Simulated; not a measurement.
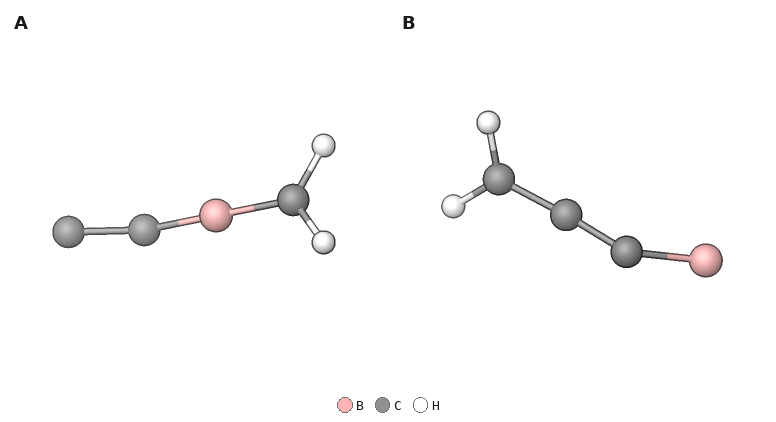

2 stationary structures of one formula. State: charge +1, singlet. Geometries: PBE0-D4/def2-TZVP. Electronic energies: RHF-CCSD(T) (frozen core)/def2-TZVPP, without zero-point energy. No frequency run is at hand to confirm each as a minimum.

### Which is lowest in energy, and by how much?

B is lowest (Cs); A lies 81.2 kJ/mol above it.

Run times: of two timed runs behind this (CCSD(T)/def2-TZVPP; inputs of 6 atoms), the shorter took 31 s of wall time and the longer 33 s, on 2 threads of Arm Neoverse V1. The hosts were shared, and the program was a development build.
